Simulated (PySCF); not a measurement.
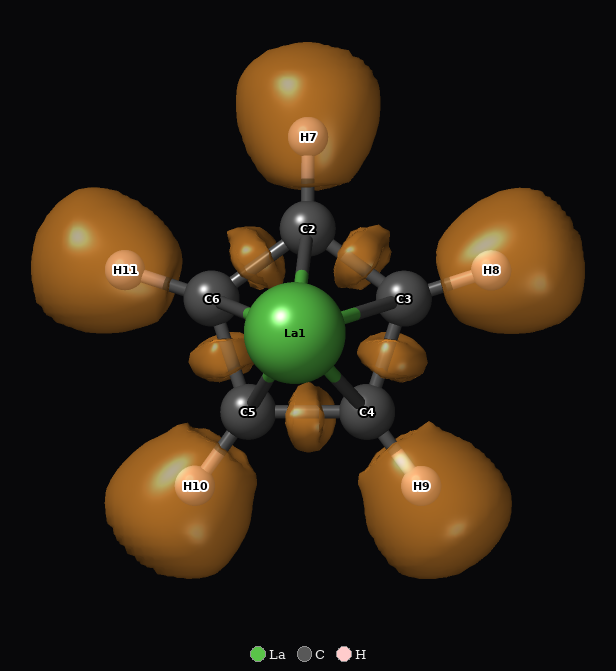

Figure. C$_{5}$H$_{5}$La (charge +1). Isosurface of the ELF at 0.8 (orange), seen across its widest extent. Only the valence region is drawn (cores and ρ < 0.01 e/Å³ removed).

Core potentials replace the inner electrons of La.

Method: RKS PBE0, La lcecp-0-SVP with ECP47, C def2-SVP, H def2-SVP; non-relativistic Hamiltonian with scalar-relativistic core potentials where named; density fitting in PySCF 2.14.0.

Input

```
mol = gto.M(atom='''
La    -0.00000    -0.00000    -0.79950
C      1.20635    -0.00000     1.73916
C      0.37279     1.14730     1.73916
C     -0.97595     0.70908     1.73916
C     -0.97596    -0.70907     1.73916
C      0.37278    -1.14731     1.73916
H      2.29664    -0.00001     1.80403
H      0.70971     2.18423     1.80403
H     -1.85801     1.34993     1.80403
H     -1.85802    -1.34992     1.80403
H      0.70969    -2.18423     1.80403''',
    basis={'La': 'lcecp-0-SVP', 'C': 'def2-SVP', 'H': 'def2-SVP'},
    ecp={'La': 'lcecp-0-SVP'},
    charge=1, spin=0)
mf = dft.RKS(mol, xc='PBE0')
mf.grids.atom_grid = (75, 302)  # f atoms: at least (60, 302), unpruned
mf = mf.density_fit()  # La AutoAux, C def2-universal-JKFIT, H def2-universal-JKFIT
mf.conv_tol = 1e-09; mf.max_cycle = 55
mf.kernel(dm0)
```

Launched as:

```sh
OMP_NUM_THREADS=2 python run.py
```

Where are the electrons localised?

Answer. The ELF exceeds this value in five regions between bonded C–C atoms (shared pairs) and five regions around hydrogen nuclei. Profiles from the grid: C–C (1.42 Å): the ELF peaks at about 0.90 between the atoms (localised, covalent bonding). C–La (2.81 Å): the ELF peaks at about 0.70 in the valence shell of C, 0.7 Å from its nucleus, and drops to about 0.10 between the two atoms.

Run time: the PySCF run behind this (11 atoms in its input) took 28 s on 2 threads of Arm Neoverse V1. The host was shared with other jobs, which can slow a run.
